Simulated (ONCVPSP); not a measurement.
**An ONCV potential for Ge, from input to tests**

Do these settings give a usable potential? It is generated, then checked for transferability, scattering, ghosts and hardness.

Method: ONCVPSP 4.0.1.1 (patched build), PBE, scalar-relativistic.

## Step 1: Starting point

Typed settings, in words:

```json
{
 "element": "germanium (Ge, Z = 32)",
 "type": "optimised norm-conserving Vanderbilt (ONCV)",
 "frozen core": "[Ne]",
 "valence charge": "22",
 "reference configuration": "3s2 3p6 3d10 4s1 4p3",
 "partial waves": "3s+4s: rc 1.05 bohr, ncon 4, nbas 7, qcut 12.6 1/bohr, 2 projectors; 3p+4p: rc 1.05 bohr, ncon 4, nbas 7, qcut 12.4 1/bohr, 3 projectors, debl 1.6 Ha; 3d: rc 1.30 bohr, ncon 4, nbas 9, qcut 13.2 1/bohr, 3 projectors, debl 4 Ha; f scattering state at 0.06 Ha: rc 1.00 bohr, ncon 4, nbas 7, qcut 11.4 1/bohr, 2 projectors, debl 2.5 Ha",
 "local potential": "polynomial inside 0.80 bohr (lpopt 5, dvloc0 4 Ha)",
 "core correction": "not asked for"
}
```

The nodes and maxima of the atom's own shells, from an earlier all-electron run, set the scale for the radii.

All-electron outer shells of the reference configuration (PBE, scalar-relativistic, ld1.x):

```tsv
shell	level (eV)	outermost node (bohr)	outermost maximum (bohr)
2s	-1373.53	0.06	0.18
2p	-1200.45	–	0.14
3s	-170.28	0.26	0.54
3p	-117.41	0.23	0.54
3d	-31.05	–	0.50
4s	-12.69	0.77	1.73
4p	-4.58	0.82	2.16
```

## Step 2: Generation

The input, Ge.dat:

```
# ATOM AND REFERENCE CONFIGURATION
# atsym  z   nc   nv     iexc    psfile
  Ge 32.00    3    5        4      upf
#
#   n    l    f
    1    0    2.00
    2    0    2.00
    2    1    6.00
    3    0    2.00
    3    1    6.00
    3    2   10.00
    4    0    1.00
    4    1    3.00
#
# PSEUDOPOTENTIAL AND OPTIMIZATION
# lmax
    3
#
#   l,   rc,      ep,       ncon, nbas, qcut
    0    1.05    0.00    4    7   12.60
    1    1.05    0.00    4    7   12.40
    2    1.30    0.00    4    9   13.20
    3    1.00    0.06    4    7   11.40
#
# LOCAL POTENTIAL
# lloc, lpopt,  rc(5),   dvloc0
    4    5    0.80    4.00
#
# VANDERBILT-KLEINMAN-BYLANDER PROJECTORs
# l, nproj, debl
    0    2    0.80
    1    3    1.60
    2    3    4.00
    3    2    2.50
#
# MODEL CORE CHARGE
# icmod, fcfact, rcfact
    0    0.00    0.00
#
# LOG DERIVATIVE ANALYSIS
# epsh1, epsh2, depsh
   -8.00    5.00    0.04
#
# OUTPUT GRID
# rlmax, drl
    6.00    0.01
#
# TEST CONFIGURATIONS
# ncnf
    4
# nvcnf
#   n    l    f
    5
    3    0    2.00
    3    1    6.00
    3    2   10.00
    4    0    2.00
    4    1    2.00
#
    5
    3    0    2.00
    3    1    6.00
    3    2   10.00
    4    0    2.00
    4    1    1.00
#
    5
    3    0    2.00
    3    1    6.00
    3    2   10.00
    4    0    2.00
    4    1    0.00
#
    5
    3    0    2.00
    3    1    6.00
    3    2   10.00
    4    0    1.00
    4    1    2.00
#
```

Command:

```sh
$ oncvpsp.x < Ge.dat > Ge.out
```

Output in Ge.out (without the consistency checks and plot data):

```text
ONCVPSP  (Optimized Norm-Conservinng Vanderbilt PSeudopotential)
scalar-relativistic version 4.0.1.1, modified

#   n    l    f        energy (Ha)
    1    0    2.00    -4.0288232E+02
    2    0    2.00    -5.0476390E+01
    2    1    6.00    -4.4115725E+01
    3    0    2.00    -6.2578297E+00
    3    1    6.00    -4.3146900E+00
    3    2   10.00    -1.1410469E+00
    4    0    1.00    -4.6624101E-01
    4    1    3.00    -1.6843102E-01

Reference configufation results
  iterations    26
  all-electron total energy (Ha)   -2.09854017D+03

Begin loop to  construct optimized pseudo wave functions
and semi-local pseudopoentials for all angular momenta

Calculating optimized projector #   1

 for l=   0

    Fraction of norm inside rc  0.950372
    Optimizing pswf for qcut=  12.62 a_B^-1,  ecut=  79.63 Ha
    Residual kinetic energy error=  7.47D-07 Ha

    Energy error per electron        Cutoff
         Ha          eV             Ha
         0.01000     0.27211       39.65
         0.00100     0.02721       53.27
         0.00010     0.00272       63.30
         0.00001     0.00027       70.93

Calculating optimized projector #   2

 for l=   0

    Fraction of norm inside rc  0.056383
    Optimizing pswf for qcut=  12.62 a_B^-1,  ecut=  79.63 Ha
    Residual kinetic energy error=  1.37D-06 Ha

    Energy error per electron        Cutoff
         Ha          eV             Ha
         0.01000     0.27211       28.85
         0.00100     0.02721       49.28
         0.00010     0.00272       62.37
         0.00001     0.00027       72.25

   Wellstate for l =  1  n =  5
     eigenvalue =   1.4316
     asymptotic potential =   1.9316
     half-point radius =  3.0878

Calculating optimized projector #   1

 for l=   1

    Fraction of norm inside rc  0.925751
    Optimizing pswf for qcut=  12.38 a_B^-1,  ecut=  76.65 Ha
    Residual kinetic energy error=  5.03D-06 Ha

    Energy error per electron        Cutoff
         Ha          eV             Ha
         0.01000     0.27211       46.79
         0.00100     0.02721       57.58
         0.00010     0.00272       66.38
         0.00001     0.00027       74.61

Calculating optimized projector #   2

 for l=   1

    Fraction of norm inside rc  0.026482
    Optimizing pswf for qcut=  12.38 a_B^-1,  ecut=  76.65 Ha
    Residual kinetic energy error=  4.78D-07 Ha

    Energy error per electron        Cutoff
         Ha          eV             Ha
         0.01000     0.27211       32.16
         0.00100     0.02721       46.11
         0.00010     0.00272       57.38
         0.00001     0.00027       66.63

Calculating optimized projector #   3

 for l=   1

    Fraction of norm inside rc  0.041217
    Optimizing pswf for qcut=  12.38 a_B^-1,  ecut=  76.65 Ha
    Residual kinetic energy error=  9.68D-07 Ha

    Energy error per electron        Cutoff
         Ha          eV             Ha
         0.01000     0.27211       35.97
         0.00100     0.02721       49.27
         0.00010     0.00272       60.61
         0.00001     0.00027       69.05

   Wellstate for l =  2  n =  5
     eigenvalue =   2.8590
     asymptotic potential =   3.3590
     half-point radius =  2.7148

   Wellstate for l =  2  n =  6
     eigenvalue =   6.8590
     asymptotic potential =   7.3590
     half-point radius =  2.4536

Calculating optimized projector #   1

 for l=   2

    Fraction of norm inside rc  0.915238
    Optimizing pswf for qcut=  13.20 a_B^-1,  ecut=  87.08 Ha
    Residual kinetic energy error=  7.37D-07 Ha

    Energy error per electron        Cutoff
         Ha          eV             Ha
         0.01000     0.27211       57.85
         0.00100     0.02721       67.41
         0.00010     0.00272       74.56
         0.00001     0.00027       80.63

Calculating optimized projector #   2

 for l=   2

    Fraction of norm inside rc  0.115719
    Optimizing pswf for qcut=  13.20 a_B^-1,  ecut=  87.08 Ha
    Residual kinetic energy error=  4.86D-06 Ha

    Energy error per electron        Cutoff
         Ha          eV             Ha
         0.01000     0.27211       57.62
         0.00100     0.02721       69.02
         0.00010     0.00272       77.63
         0.00001     0.00027       84.48

Calculating optimized projector #   3

 for l=   2

    Fraction of norm inside rc  0.117022
    Optimizing pswf for qcut=  13.20 a_B^-1,  ecut=  87.08 Ha
    Residual kinetic energy error=  5.15D-05 Ha

    Energy error per electron        Cutoff
         Ha          eV             Ha
         0.01000     0.27211       65.11
         0.00100     0.02721       76.12
         0.00010     0.00272       84.51
         0.00001     0.00027      118.85

   Wellstate for l =  3  n =  4
     eigenvalue =   0.0600
     asymptotic potential =   0.5600
     half-point radius = 43.4593

   Wellstate for l =  3  n =  5
     eigenvalue =   2.5600
     asymptotic potential =   3.0600
     half-point radius =  3.3502

Calculating optimized projector #   1

 for l=   3

    Fraction of norm inside rc  0.000000
    Optimizing pswf for qcut=  11.39 a_B^-1,  ecut=  64.88 Ha
    Residual kinetic energy error=  1.43D-10 Ha

    Energy error per electron        Cutoff
         Ha          eV             Ha
         0.01000     0.27211        0.03
         0.00100     0.02721        0.16
         0.00010     0.00272        0.38
         0.00001     0.00027        1.01

Calculating optimized projector #   2

 for l=   3

    Fraction of norm inside rc  0.021155
    Optimizing pswf for qcut=  11.39 a_B^-1,  ecut=  64.88 Ha
    Residual kinetic energy error=  5.21D-05 Ha

    Energy error per electron        Cutoff
         Ha          eV             Ha
         0.01000     0.27211       22.55
         0.00100     0.02721       43.34
         0.00010     0.00272       60.74
         0.00001     0.00027       77.72

Construct Vanderbilt / Kleinmman-Bylander projectors

B matrix Hermiticity error, ll=   0
   1   2    1.0405E-03

  Orthonormal projector coefficients  1.7885E+01  2.0954E+00

B matrix Hermiticity error, ll=   1
   1   2    4.9999E-04
   1   3   -8.2421E-04
   2   3    5.6033E-05

  Orthonormal projector coefficients  3.2046E+00 -1.9739E+00  2.0081E-01

B matrix Hermiticity error, ll=   2
   1   2   -5.3088E-04
   1   3    7.6581E-04
   2   3    3.2177E-04

  Orthonormal projector coefficients -1.4191E+01 -7.4133E+00 -1.6058E+00

B matrix Hermiticity error, ll=   3
   1   2    2.6860E-08

  Orthonormal projector coefficients -1.2685E+01 -2.5057E+00

Pseudoatom total energy -283.926978

Diagnostic tests using Vanderbilt-Kleinman-Bylander pseudopotentials
  1 or more projectors used as specified by nproj input data

   l    rcore       rmatch      e in        delta e   norm test  slope test

   0   1.0555193   1.0875672  -6.2578297   0.0000367   1.0002535   1.0002342
   0   1.0555193   1.0875672  -0.4662410   0.0000207   1.0000864   1.0000604

   1   1.0555193   1.0875672  -4.3146900   0.0000864   1.0002589   1.0002837
   1   1.0555193   1.0875672  -0.1684310   0.0000182   1.0001412   1.0000918
   1   1.0555193   1.0875672   1.4315690   0.0002910   1.0004627   1.0004627

   2   1.3013542   1.3408661  -1.1410469  -0.0000072   1.0002080   1.0002267
   2   1.3013542   1.3408661   2.8589531   0.0000912   1.0002785   1.0002785
   2   1.3013542   1.3408661   6.8589531   0.0000333   1.0005083   1.0005083

   3   1.0001943   1.0305623   0.0600000   0.0001221   1.0001081   1.0001081
   3   1.0001943   1.0305623   2.5600000   0.0002052   1.0001771   1.0001771

 Testing for bound ghosts
   n   l    E NL Schr. Eq   E Basis Diag.   E Cutoff

   1   0       -6.257793       -6.257789    170.71
   2   0       -0.466220       -0.305412    170.71

   2   1       -4.314604       -4.314592    272.88
   3   1       -0.168413        0.147973    272.88

   3   2       -1.141054       -1.140883    327.87

 Testing for highly-localized positive-energy ghosts
       l    <radius>/rc     E Basis Diag.   E Cutoff

Test configuration 0

   n   l     f        eae           eps        diff
   1   0  2.0000 -402.88231889
   2   0  2.0000  -50.47638987
   2   1  6.0000  -44.11572528
   3   0  2.0000   -6.25782971   -6.25779298    3.67D-05
   3   1  6.0000   -4.31469004   -4.31460360    8.64D-05
   3   2 10.0000   -1.14104686   -1.14105407   -7.22D-06
   4   0  1.0000   -0.46624101   -0.46622027    2.07D-05
   4   1  3.0000   -0.16843102   -0.16841280    1.82D-05

    Total energies and differences
      AE_ref= -2.09854017D+03  AE_tst= -2.09854017D+03  dif=  0.00D+00
      PS_ref= -2.83926978D+02  PS_tst= -2.83926978D+02  dif= -3.46D-11
      PSP excitation error=  3.46D-11

Test configuration 1

   n   l     f        eae           eps        diff
   1   0  2.0000 -402.81570560
   2   0  2.0000  -50.41248757
   2   1  6.0000  -44.05181077
   3   0  2.0000   -6.19192659   -6.19146889    4.58D-04
   3   1  6.0000   -4.24897334   -4.24840601    5.67D-04
   3   2 10.0000   -1.07715362   -1.07667004    4.84D-04
   4   0  2.0000   -0.43112376   -0.43110502    1.87D-05
   4   1  2.0000   -0.14315416   -0.14313400    2.02D-05

    Total energies and differences
      AE_ref= -2.09854017D+03  AE_tst= -2.09883316D+03  dif= -2.93D-01
      PS_ref= -2.83926978D+02  PS_tst= -2.84219985D+02  dif= -2.93D-01
      PSP excitation error=  2.37D-05

Test configuration 2

   n   l     f        eae           eps        diff
   1   0  2.0000 -403.15060002
   2   0  2.0000  -50.74465659
   2   1  6.0000  -44.38432619
   3   0  2.0000   -6.52362329   -6.52339695    2.26D-04
   3   1  6.0000   -4.58069972   -4.58023423    4.65D-04
   3   2 10.0000   -1.40818962   -1.40780583    3.84D-04
   4   0  2.0000   -0.72980429   -0.72977026    3.40D-05
   4   1  1.0000   -0.41315242   -0.41310988    4.25D-05

    Total energies and differences
      AE_ref= -2.09854017D+03  AE_tst= -2.09855959D+03  dif= -1.94D-02
      PS_ref= -2.83926978D+02  PS_tst= -2.83946409D+02  dif= -1.94D-02
      PSP excitation error=  1.78D-05

Test configuration 3

   n   l     f        eae           eps        diff
   1   0  2.0000 -403.55957955
   2   0  2.0000  -51.14734444
   2   1  6.0000  -44.78776752
   3   0  2.0000   -6.92516083   -6.92553104   -3.70D-04
   3   1  6.0000   -4.98220147   -4.98205523    1.46D-04
   3   2 10.0000   -1.80786425   -1.80775883    1.05D-04
   4   0  2.0000   -1.07491036   -1.07487235    3.80D-05

    Total energies and differences
      AE_ref= -2.09854017D+03  AE_tst= -2.09799220D+03  dif=  5.48D-01
      PS_ref= -2.83926978D+02  PS_tst= -2.83379003D+02  dif=  5.48D-01
      PSP excitation error= -4.53D-06

Test configuration 4

   n   l     f        eae           eps        diff
   1   0  2.0000 -403.21702464
   2   0  2.0000  -50.80837881
   2   1  6.0000  -44.44803262
   3   0  2.0000   -6.58942677   -6.58965937   -2.33D-04
   3   1  6.0000   -4.64628796   -4.64635408   -6.61D-05
   3   2 10.0000   -1.47187159   -1.47201264   -1.41D-04
   4   0  1.0000   -0.76580823   -0.76578220    2.60D-05
   4   1  2.0000   -0.44188817   -0.44185744    3.07D-05

    Total energies and differences
      AE_ref= -2.09854017D+03  AE_tst= -2.09823926D+03  dif=  3.01D-01
      PS_ref= -2.83926978D+02  PS_tst= -2.83626051D+02  dif=  3.01D-01
      PSP excitation error= -1.19D-05
```

It took 8.8 s on 1 thread of Neoverse-N1, shared host.

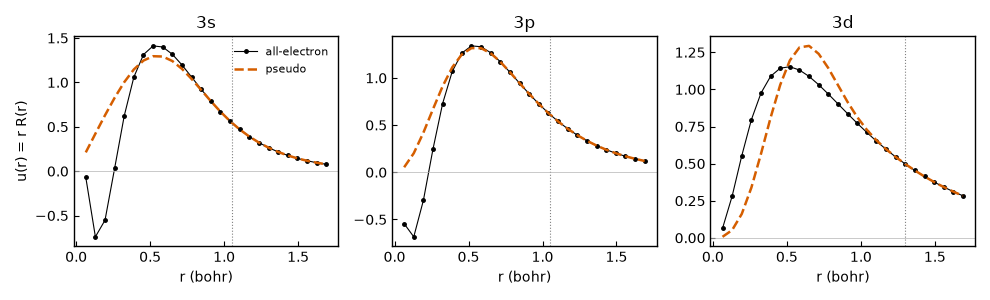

Bound waves of the atom and their pseudo partners (3s, 3p, 3d), with the matching radii dotted. The curves join 26 sampled radii, too few to resolve the innermost nodes.

## Step 3: The configuration tests of the same run

The tests as a table, with energies relative to 3s2 3p6 3d10 4s1 4p3.

```csv
valence configuration,charge,ΔE all-electron (eV),error AE − PS (meV)
3s2 3p6 3d10 4s2 4p2,0,-7.972,+0.6
3s2 3p6 3d10 4s2 4p1,+1,-0.528,+0.5
3s2 3p6 3d10 4s2 4p0,+2,14.911,-0.1
3s2 3p6 3d10 4s1 4p2,+1,8.188,-0.3
```

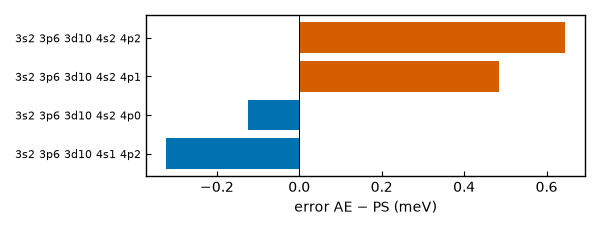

Error of the potential in each test configuration.

## Step 4: Does it scatter like the atom?

Taken from the files of the generation run. The phase is arctan(r·R′/R) of the radial function R, unwrapped, with energies in Ha. A pole is an energy at which the radial function vanishes at the test radius. The pseudo phase is shifted by a multiple of π to meet the all-electron one at the reference energy. Levels narrower than the energy grid can be missing from the poles. The last column is the largest difference on the grid between −0.5 and +0.5 Ha.

| channel | radius (bohr) | reference (Ha) | poles AE | poles PS | window around the reference with phases within 0.05 rad (Ha) | largest difference near zero (rad) |
| --- | --- | --- | --- | --- | --- | --- |
| s | 1.07 | -0.47 | -5.36 | -5.36 | the whole range | 0.000 |
| p | 1.07 | -0.17 | -3.27 | -3.27 | the whole range | 0.000 |
| d | 1.32 | -1.14 | -0.66 | -0.66 | the whole range | 0.000 |
| f | 1.01 | 0.06 | none | none | the whole range | 0.000 |

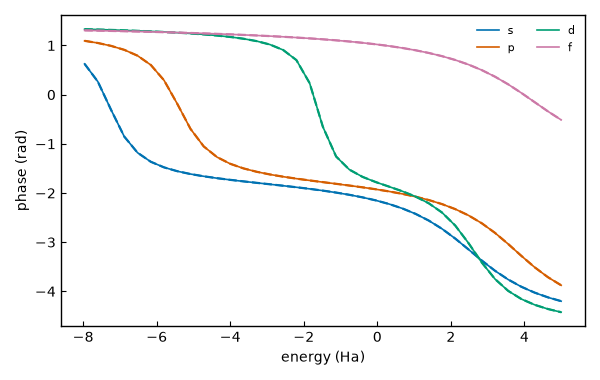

Phases by channel: all-electron solid, pseudo dashed.

## Step 5: Plane-wave cutoff and ghosts

Read off the output, the cutoffs (Ha) at which the residual kinetic energy of the hardest occupied pseudo-wave falls to 1 and 0.1 mHa per electron: 67 Ha and 75 Ha.

The program's own ghost test: no bound ghost flagged; no localised positive-energy state flagged.

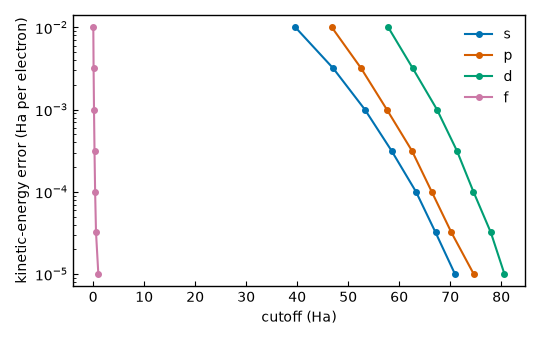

Convergence profile of the first projector's wave in each channel.

## Step 6: What came out

```
                                                quantity                               value
  cutoffs for 1 and 0.1 mHa per electron, occupied waves                     67 Ha and 75 Ha
                                            bound ghosts                          none found
                                          GHOST(+) flags                  none at low energy
                            largest test error (AE − PS)  +0.6 meV, for 3s2 3p6 3d10 4s2 4p2
largest phase difference near zero energy, channels read                           0.000 rad
```

What this shows: The worst unpolarised test, 3s2 3p6 3d10 4s2 4p2, is off by 0.6 meV on 8.0 eV; by total energies transferability rates as very good. The potential is very hard: the looser tolerance needs 67 Ha. At the looser tolerance the 3d wave is the slowest; 3p needs 58 Ha. It is free of bound ghosts as far as tested. Near zero energy the phases of the channels with partial waves agree within 0.001 rad.
